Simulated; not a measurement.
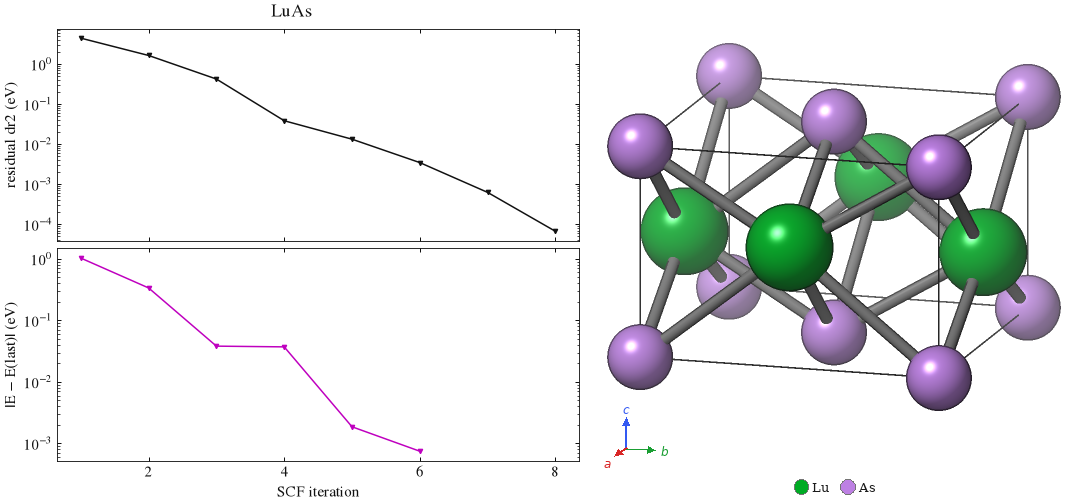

Beside the plot: the structure in its conventional cell.

The plot shows the SCF iterations of a calculation: density residual dr2, distance of the Harris–Foulkes energy from its last value. Energy differences below 3 × 10⁻⁶ eV aren't drawn.

LuAs (4 atoms in the cell), run with an electronic-structure code.

```
crystal:
  lattice:
    - [5.0044054343, 0.0, 0.0]
    - [0.0, 5.0044054343, 0.0]
    - [0.0, 0.0, 3.4828843914]
  atoms:
    - { symbol: Lu, position: [0.5, 0.0, 0.4301447375] }
    - { symbol: Lu, position: [0.0, 0.5, 0.5698552625] }
    - { symbol: As, position: [0.0, 0.0, 0.0] }
    - { symbol: As, position: [0.5, 0.5, 0.0] }
basis:
  ecutwfc: 420
  ecutrho_ratio: 8
kpoints:
  mp_grid: { grid: [8, 8, 10] }
hamiltonian:
  xc: r2scan
  pseudopotentials: { kind: paw_fr }
scf:
  occupations: { method: gaussian, width: 0.05 }
output:
  forces: true
  stress: true
magnetization:
  noncollinear: true
  spin_orbit: true
```

Command:
```bash
dft run input.yaml --threads 2 --pin off --max-ram 2662MiB --backend cpu --events-out ev --progress --plain --runs-dir out
```

How did this run end?

It was still iterating, at step 8, when the time limit ended it. The residual is still falling at the last step (down to 7 × 10⁻⁵). From the first spectrum the program read the system as a metal and chose the Kerker preconditioner.

Read the residual at the first and at the last step drawn.

It starts near 4 and ends near 7 × 10⁻⁵ eV.

The run behind this (4 atoms in its input) was stopped at its time limit after 1.7 min of wall time on 2 threads of Arm Neoverse V2, with a peak memory of 1.8 GiB. The host was shared with other jobs. The program was a development build.
